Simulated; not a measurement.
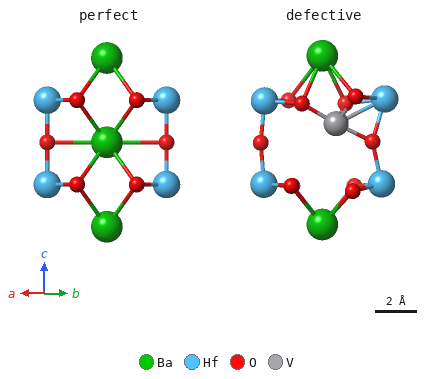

Left: perfect BaHfO₃. Right: the same region with one point defect, after relaxing the atoms in a supercell of 40 sites. The picture is a ball-and-stick view of the atoms within 4.6 Å of one point, in a slice 4.2 Å thick across the line of sight, seen along [110].

All numbers below come from DFT, PBEsol, PAW, plane waves. Set-up: plane-wave cutoff 420 eV; k-point mesh 1 × 1 × 1; mesh shifted by (0.25, 0.25, 0.25); no spin polarisation. Fermi-Dirac smearing of 0.01 eV. A uniform background neutralises the charged cell. The axes drawn are those of the host's conventional cell.

**Which defect is it?**

A barium atom is replaced by vanadium.

The charge state of the cell is +1.

**What does the relaxation do around it?**

In the host the Ba atom has 12 O at 2.94 Å; the V atom ends with 5 O at 1.90 to 2.03 Å. Of the host's atoms, an oxygen atom moves furthest from its site, by 0.59 Å. The V atom itself moves 1.32 Å from where it was put.

Limits of the set-up: the periodic images lie only 8.3 Å apart, so the values are limited by the cell's size; the cell is charged, on a uniform background, and energies carry no finite-size correction.

Run time: the PBEsol relaxation behind this (40 atoms in its input) needed 2.8 min of wall time on 7 threads of Arm Neoverse V2. Command: `dft run in.yaml --threads 7 --pin off --max-ram 13300MiB --runs-dir r --events-out ev --progress --plain`. The machine was shared, and the program was a development build.
